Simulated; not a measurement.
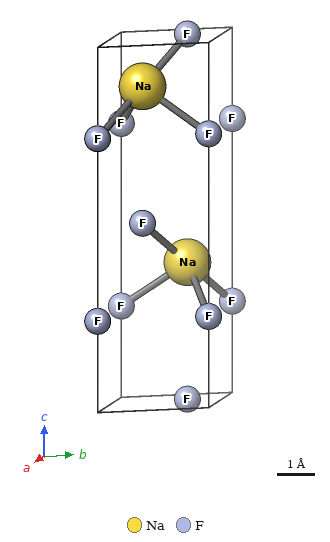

**Figure 1.** The structure as given in the input (ball-and-stick view of the cell of the calculation, seen slightly off an axis). Near neighbours in the crystal (not all of them lie inside the picture): Na has 6 F at 2.23 Å; F has 3 Na at 2.23 Å.

## Single-point calculation, with input and output: NaF₂

System: NaF₂ (6 atoms in the cell).
Method: DFT PBE, scalar-relativistic, plane waves, PAW, no spin polarisation.

The structure was made by swapping elements on the sites of another compound; it need not be a known phase. It belongs to a series of runs on one base structure; here: CdBr2 type (P6_3mc, No. 186).

Output:
```
Engine: dft, aarch64-unknown-linux-gnu
Pseudopotentials: kind: paw
Pseudopotential: Na, paw, valence charge 9, recommended cutoff 420 eV (normal), Na.paw
Pseudopotential: F, paw, valence charge 7, recommended cutoff 420 eV (normal), F.paw
Functional definition: PBE
  parameter kappa = 0.804
  parameter beta = 0.06672455060314922
  exchange = pbe_x(kappa = kappa, mu = beta*pi^2/3)
  correlation = pbe_c(beta = beta)
Crystal: 6 atoms, lattice volume = 88.986 Å³
Basis set: ecut = 420 eV, 1761 PW (Γ), exchange–correlation on 48×48×144 points (8 copies of the dense FFT grid, shifted against one another)
Bands: 29, of which v1, the nominal top of the filled ones, is band 23 counted from 1 (22 counted from 0)
Symmetry: 12 space group operations
Space group: P63mc (ITA 186), of the structure as read, at distance tolerance 4.5e-5 Å
k-points: 14 of 72
Non-local potential: Na, projectors of the file, l = 0: 3, l = 1: 2, l = 2: 1
Non-local potential: F, projectors of the file, l = 0: 2, l = 1: 2, l = 2: 1
PAW form: soft (Blöchl's): semilocal exchange-correlation on the pseudo side does not see the compensation charge
PAW one-centre angular grid: Na, 110 points (default); XC on 64 Gauss nodes
PAW one-centre angular grid: F, 110 points (default); XC on 64 Gauss nodes
Initial density: superposition of atomic densities (neutral atoms: chi_scale 0, normalization atom), corrected by the library's trained network
Initial wavefunctions: pseudopotential atomic-orbital guess
Functional: x = pbe(κ = 0.804, μ = 0.2195149727645171), c = pbe(β = 0.06672455060314922)
SCF iter   1: F=—  HF=-6203.615019 eV  |F-HF|=—  |Δ(HF+E_count)|=         —  Δρ=6.24e-3  dr2=2.43e-2  ethr=1.77e-3  ⟨swp⟩=5.9  Hψ=1773  notcnv=0  defer=9
preconditioner: auto → LDOS  [metal: Δε(μ)=0.026 eV  Ē_g=20.440 eV  σ=0.100 eV  W_gap=0.15  n_scr=24 (ndim 8)  ℏωp=25.5 eV  f_vac=0.229  D(μ)=21.90/eV (n_scr^D=446)  β→1.0]
SCF iter   2: F=—  HF=-6203.616026 eV  |F-HF|=—  |Δ(HF+E_count)|=   1.01e-3  Δρ=9.12e-3  dr2=1.64e-2  ethr=5.28e-5  ⟨swp⟩=1.2  Hψ=538  notcnv=0  defer=11
SCF iter   3: F=—  HF=-6203.613810 eV  |F-HF|=—  |Δ(HF+E_count)|=   2.22e-3  Δρ=3.40e-3  dr2=2.56e-3  ethr=3.56e-5  ⟨swp⟩=1.0  Hψ=392  notcnv=0  defer=11
SCF iter   4: F=—  HF=-6203.613481 eV  |F-HF|=—  |Δ(HF+E_count)|=   3.30e-4  Δρ=8.05e-4  dr2=3.39e-4  ethr=5.58e-6  ⟨swp⟩=1.0  Hψ=392  notcnv=0  defer=11
SCF iter   5: F=—  HF=-6203.613454 eV  |F-HF|=—  |Δ(HF+E_count)|=   2.68e-5  Δρ=2.92e-4  dr2=4.38e-5  ethr=7.37e-7  ⟨swp⟩=1.0  Hψ=392  notcnv=0  defer=11
SCF iter   6: F=—  HF=-6203.613553 eV  |F-HF|=—  |Δ(HF+E_count)|=   9.85e-5  Δρ=3.59e-4  dr2=1.07e-4  ethr=9.52e-8  ⟨swp⟩=2.4  Hψ=695  notcnv=0  defer=11
SCF iter   7: F=—  HF=-6203.613555 eV  |F-HF|=—  |Δ(HF+E_count)|=   2.79e-6  Δρ=1.73e-4  dr2=2.60e-5  ethr=9.52e-8  ⟨swp⟩=1.0  Hψ=392  notcnv=0  defer=11
SCF iter   8: F=—  HF=-6203.613555 eV  |F-HF|=—  |Δ(HF+E_count)|=   4.33e-7  Δρ=4.66e-5  dr2=2.38e-6  ethr=5.65e-8  ⟨swp⟩=1.0  Hψ=392  notcnv=0  defer=11
SCF iter   9: F=-6203.613555 eV  HF=-6203.613555 eV  |F-HF|=8.65e-9  |Δ(HF+E_count)|=   1.83e-8  Δρ=4.87e-6  dr2=2.06e-8  ethr=2.17e-10  ⟨swp⟩=7.7  Hψ=1585  notcnv=0
SCF 1 converged in 9 iterations: F = -6203.613555 eV  dr2 = 2.06e-8
  greatest PAW one-centre occupation: 0.999 electrons in one spin orbital (limit 2), on the Na atom at site 1 (counted from 0), in its partial waves of l = 0
```

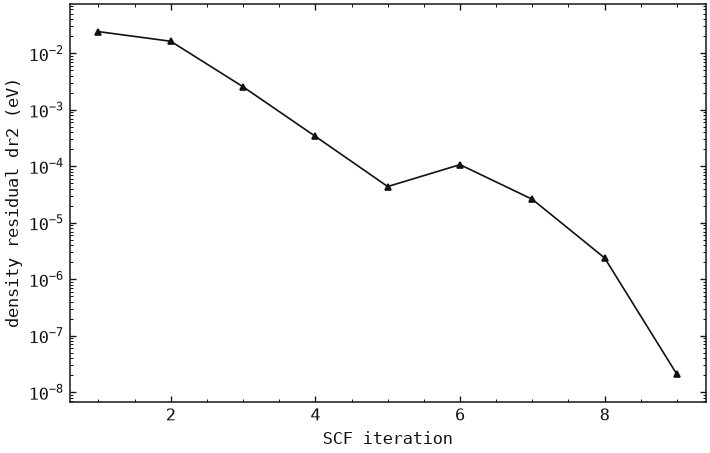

**Figure 2.** Convergence of the self-consistent field: density residual dr2 against the SCF iteration. The residual comes down, with one marked jump up, by a factor of about 2.5, at step 6.

```
SCF converged after 9 iterations
Free energy (F): -6203.613555 eV
Harris-Foulkes:  -6203.613555 eV  (|F-HF|=8.65e-9)
Internal energy: -6203.503998 eV  (E = F + TS)
E sigma→0 (E₀):  -6203.558777 eV
Entropy (-TS):   -0.109557 eV (-18.259 meV/atom)
Fermi energy:    -2.439525 eV
--- Per-component energies (eV) ---
  E_band       = -679.050405
  E_kinetic    = 1058.024389
  E_local      = -5247.007427  (includes V_loc(G=0)·N_el)
  E_nonlocal   = 526.760650
  E_hartree    = 1913.298528
  E_xc         = -393.718642
  E_vxc        = -504.384779  (∫ρ·V_xc dr)
  E_paw        = -1324.982590  (= ΣΔE_a)
  E_vpaw       = -339.045406  (= ΣTr[D̂ρ^β])
  E_aug_tail   = 0.007832  (compensation charges beyond the density's cutoff)
  E_ewald      = -2735.886737
  E_smearing   = -0.109557  (= −TS)
  E_closure    = 0.000000  (closes the sum)
  Σ components = -6203.613555   (vs F -6203.613555, Δ=0.00e0)
--- Forces (eV/Å), atoms counted from 1 ---
  atom   1  Na    -0.00000000    -0.00000000    -0.00623349
  atom   2  Na    -0.00000000     0.00000000    -0.00623349
  atom   3  F     -0.00000000     0.00000000    -0.03921278
  atom   4  F     -0.00000000    -0.00000000    -0.03921278
  atom   5  F      0.00000000    -0.00000000     0.04553002
  atom   6  F      0.00000000     0.00000000     0.04553002
  max |Σ_I F_I| component: 1.67e-4 eV/Å
--- Stress (GPa, compression-positive) ---
        5.754373       0.000000       0.000000
        0.000000       5.754373       0.000000
        0.000000       0.000000      -2.074561
  P = ⅓ Tr σ = 3.1447 GPa (31.447 kbar)
--- Band table (eV; the first three rows and the last of 14) ---
  k-point 0: bands = ["-48.7344", "-48.7344", "-21.9316", "-21.8487", "-21.7195", "-21.6171", "-20.6233", "-20.6233", "-20.6233", "-20.6233", "-20.2275", "-20.2051", "-3.7788", "-3.2287", "-2.9784", "-2.5620", "-2.5620", "-2.4966", "-2.4966", "-2.3893", "-2.3893", "-2.3222", "-2.3222", "-2.2825", "6.0017", "7.5713", "8.2767", "11.1231", "12.3207"]
  k-point 1: bands = ["-48.7344", "-48.7344", "-21.8991", "-21.8991", "-21.6595", "-21.6595", "-20.6233", "-20.6233", "-20.6233", "-20.6233", "-20.2162", "-20.2162", "-3.5989", "-3.5989", "-2.5374", "-2.5374", "-2.5351", "-2.5351", "-2.5351", "-2.5351", "-2.3500", "-2.3500", "-2.3500", "-2.3500", "6.5246", "6.5246", "9.7090", "9.7090", "13.8624"]
  k-point 2: bands = ["-48.7312", "-48.7312", "-21.8530", "-21.7779", "-21.7733", "-21.6927", "-20.6322", "-20.6322", "-20.5443", "-20.5341", "-20.2882", "-20.2713", "-3.6314", "-3.2636", "-3.1240", "-2.7666", "-2.6669", "-2.6094", "-2.5429", "-2.5276", "-2.5220", "-2.4559", "-2.3654", "-2.3298", "6.7767", "8.1783", "8.8868", "11.7068", "12.5062"]
  k-point 13: bands = ["-48.7200", "-48.7200", "-21.7222", "-21.7222", "-21.7209", "-21.7209", "-20.6125", "-20.6125", "-20.4336", "-20.4336", "-20.4332", "-20.4332", "-3.3683", "-3.3683", "-3.2813", "-3.2813", "-3.1168", "-3.1168", "-2.9679", "-2.9679", "-2.6364", "-2.6364", "-2.6017", "-2.6017", "11.7947", "11.7947", "11.9040", "11.9040", "13.0572"]
```

This output came from the following input.

Input:
```yaml
crystal:
  lattice:
    - [3.1944709212, 0.0, 0.0]
    - [-1.5972354606, 2.7664929694, 0.0]
    - [0.0, 0.0, 10.0691981485]
  atoms:
    - { symbol: Na, position: [0.3333333333, 0.6666666667, 0.375] }
    - { symbol: Na, position: [0.6666666667, 0.3333333333, 0.875] }
    - { symbol: F, position: [0.3333333333, 0.6666666667, 0.0] }
    - { symbol: F, position: [0.6666666667, 0.3333333333, 0.5] }
    - { symbol: F, position: [0.0, 0.0, 0.25] }
    - { symbol: F, position: [0.0, 0.0, 0.75] }
basis:
  ecutwfc: 420
kpoints:
  mp_grid: { grid: [6, 6, 2] }
hamiltonian:
  xc: pbe
scf:
  occupations: { method: gaussian, width: 0.1 }
  lower_state_search: "off"
output:
  forces: true
  stress: true
  eigenvalues: true
```

Launched with:
```bash
dft run input.yaml --threads 1 --pin off --max-ram 2560MiB --backend cpu --events-out ev --progress --plain --runs-dir out
```

Results in brief:

- outcome: converged
- space group (tolerance 0.01 Å): P6₃mc (186)
- electrons treated: 46
- free energy: −6203.6136 eV
- Fermi energy: −2.440 eV
- gap on the k-point mesh: none (metallic)
- pressure: 3.14 GPa
- largest force (length of the vector): 0.046 eV/Å
- hardware: 1 thread of Arm Neoverse V1, 112 GiB of memory available, shared host
- wall time: 3.4 s
- peak memory: 0.29 GiB
